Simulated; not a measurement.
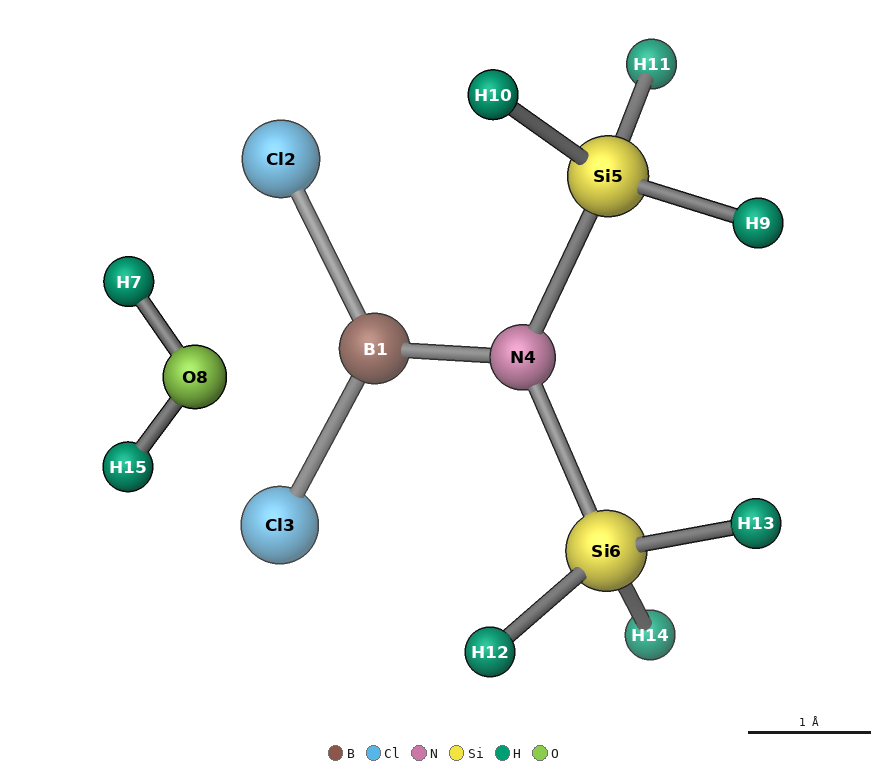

Orthographic view. Depth is shown by fading: the farther an atom, the more it takes the colour of the background. The computed structure is the end point of a PBE0-D4/def2-TZVP optimisation.

List the bonded neighbours of every atom.

B1: Cl2, Cl3, N4
Cl2: B1
Cl3: B1
N4: B1, Si5, Si6
Si5: N4, H9, H10, H11
Si6: N4, H12, H13, H14
O8: H7, H15
(terminal hydrogens appear only as neighbours)

Run time: the PBE0-D4/def2-TZVP run behind this took 70 s (wall time) on one NVIDIA H100 GPU, with 4 threads of AMD EPYC 7R13. Shared host and GPU; development build.
